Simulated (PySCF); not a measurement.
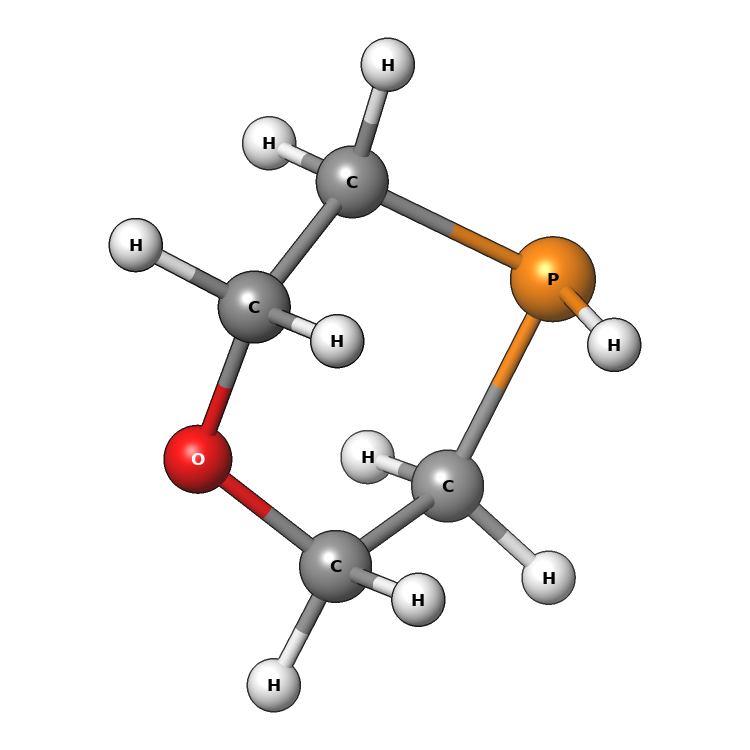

The picture shows a molecular structure as a ball-and-stick model. Every bond is drawn as one stick, whatever its order.

Computed geometry: GFN2-xTB optimisation. No frequency run is at hand to confirm it as a minimum.

What does the picture show?

It has 15 atoms: 4 carbon, 9 hydrogen, 1 oxygen and 1 phosphorus (C4H9OP). Its SMILES string is `C1CPCCO1`. Independent rings (smallest set): 1 of 6 members. Among its groups: ether. This geometry has Cs symmetry. Coordination: 4 C tetrahedral; 1 P trigonal pyramidal; 1 O bent.

The parts below concern this one geometry. Atoms keep their numbers from picture to picture.

Geometry

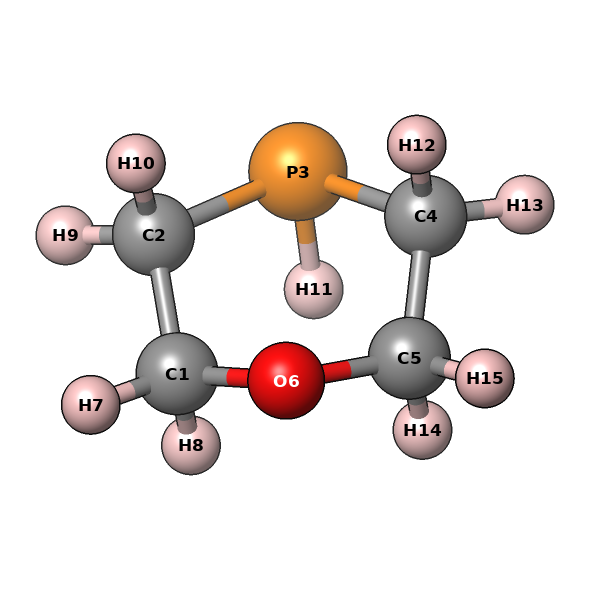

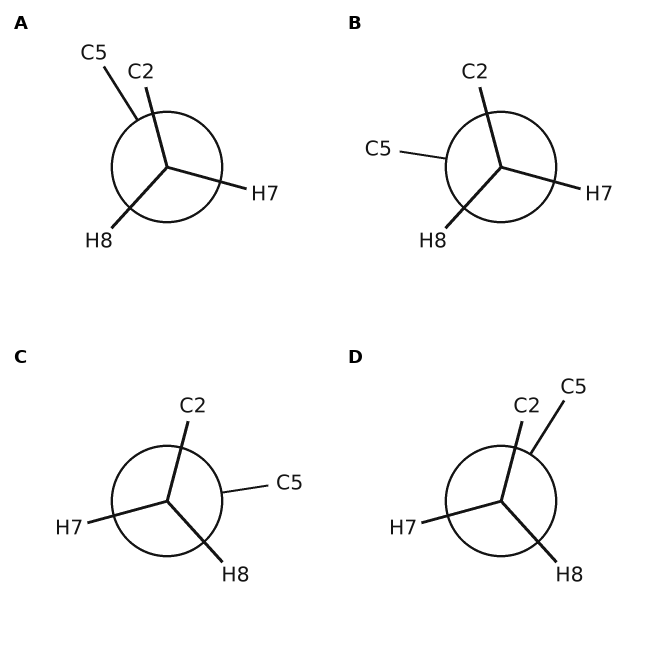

Depth is shown by fading: the farther an atom, the more it takes the colour of the background. Bonds that would overlap in a projection are set slightly apart. No frequency run is at hand to confirm it as a minimum.

Which Newman projection shows the view along C1–O6, with C1 in front?

Answer. B. The torsion angle C2–C1–O6–C5 is −66°, synclinal (gauche).

Spin–spin coupling

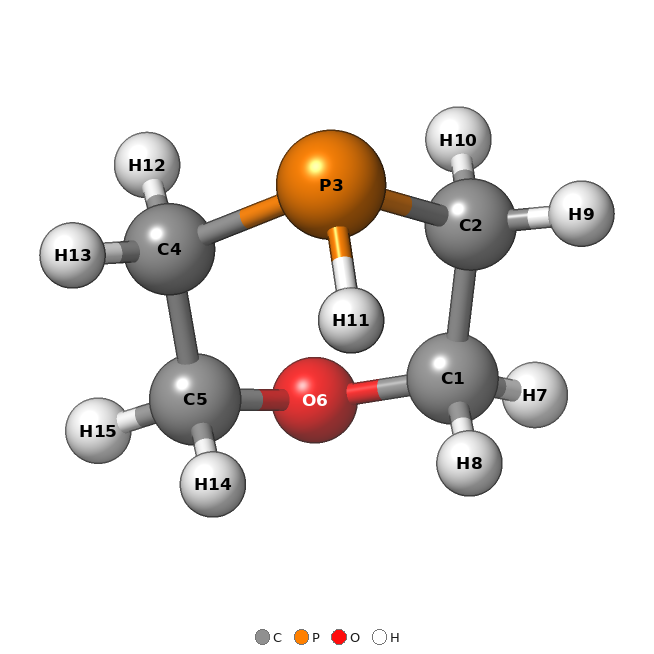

No frequency run is at hand to confirm it as a minimum. Properties computed with B3LYP/pcJ-1 indirect spin-spin coupling, non-relativistic, gas phase (PySCF 2.14.0). Isotopes: 13C, 1H, 17O, 31P.

Give the spin–spin coupling constants of these pairs, with the number of bonds between them: C2/P3, P3/H12, P3/H9, P3/C5, P3/H13, P3/H14, P3/O6, P3/H8, P3/H7, P3/H15.

| pair | bonds apart | J (Hz) |
| --- | --- | --- |
| C2, P3 | 1 | −18.6 |
| P3, H12 | 2 | 16.0 |
| P3, H9 | 2 | 13.5 |
| P3, C5 | 2 | 1.3 |
| P3, H13 | 2 | 13.5 |
| P3, H14 | 3 | 5.1 |
| P3, O6 | 3 | 2.6 |
| P3, H8 | 3 | 5.1 |
| P3, H7 | 3 | 3.1 |
| P3, H15 | 3 | 3.1 |

Electronic properties

No frequency run is at hand to confirm it as a minimum. Properties computed with B3LYP/pcJ-1, gas phase (PySCF 2.14.0).

What is the dipole moment?

Answer. 0.56 D.

Quadrupole coupling

No frequency run is at hand to confirm it as a minimum. Electric field gradients from the ground-state density, B3LYP/pcJ-1 (PySCF 2.14.0), non-relativistic apart from any core potentials.

Give the largest field-gradient component, the quadrupole coupling constant and the asymmetry for 17O at O6 (Q = −25.6 mb), 2H at H7 (Q = 2.86 mb), 2H at H8 (Q = 2.86 mb).

| atom | V_zz (a.u.) | e²qQ/h (MHz) | η |
| --- | --- | --- | --- |
| O6 | 1.932 | −11.62 | 0.99 |
| H7 | 0.284 | 0.191 | 0.06 |
| H8 | 0.267 | 0.179 | 0.07 |

The geometry is semi-empirical. Around P such bond lengths and angles can be off by a tenth of an ångström or more and by several degrees, and values that hang on the shape move with them.

The B3LYP/pcJ-1 indirect spin-spin coupling run behind this (15 atoms in its input) needed 63 s of wall time on one thread (processor not recorded).
